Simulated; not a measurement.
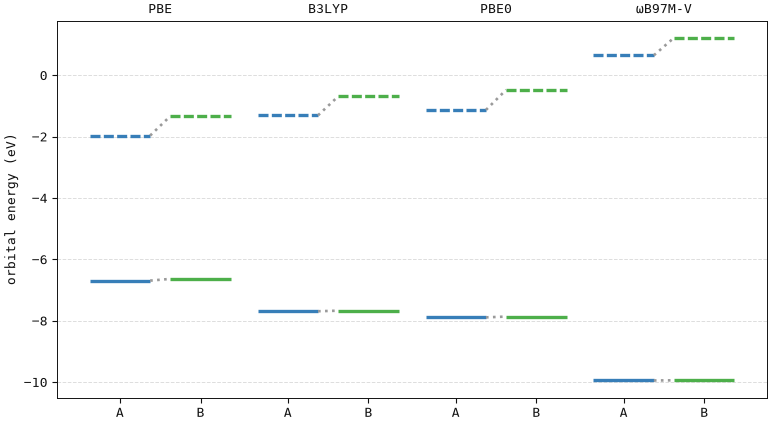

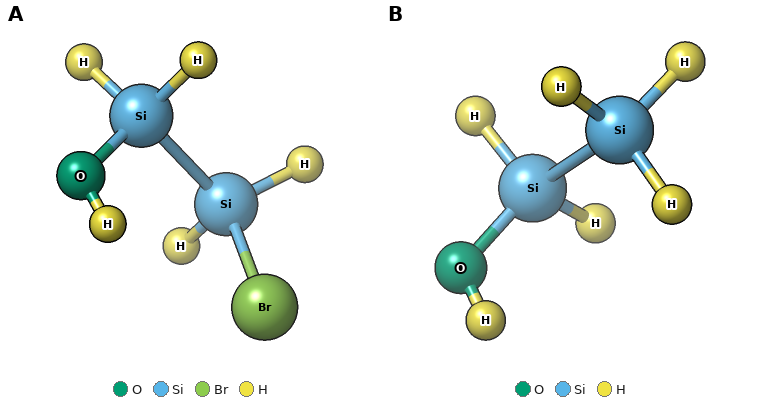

One change: A, Si₂H₅OBr (SMILES O[SiH2][SiH2]Br), becomes B, Si₂H₆O (SMILES O[SiH2][SiH3]). Br on Si is replaced by H. HOMO (solid) and LUMO (dashed) computed in def2-TZVPP at PBE0-D4/def2-TZVP geometries, both minima by their frequencies, gas phase. Empty levels above zero depend strongly on the basis.

### What does the change do to HOMO and LUMO?

PBE: the HOMO rises by 0.06 eV, the LUMO rises by 0.64 eV, and the separation goes from 4.73 to 5.30 eV. B3LYP: the HOMO rises by 0.02 eV, the LUMO rises by 0.62 eV, and the separation goes from 6.38 to 6.98 eV. PBE0: the HOMO rises by 0.03 eV, the LUMO rises by 0.65 eV, and the separation goes from 6.76 to 7.39 eV. ωB97M-V: the HOMO hardly moves, the LUMO rises by 0.57 eV, and the separation goes from 10.60 to 11.16 eV.

### Do the functionals agree on the effect?

They agree on the direction for both levels; the HOMO shift lies between 0.00 and 0.06 eV and the LUMO shift between 0.57 and 0.65 eV, while the separations themselves differ by up to 5.9 eV between functionals.

Known limits of this run: one conformer of each flexible molecule.
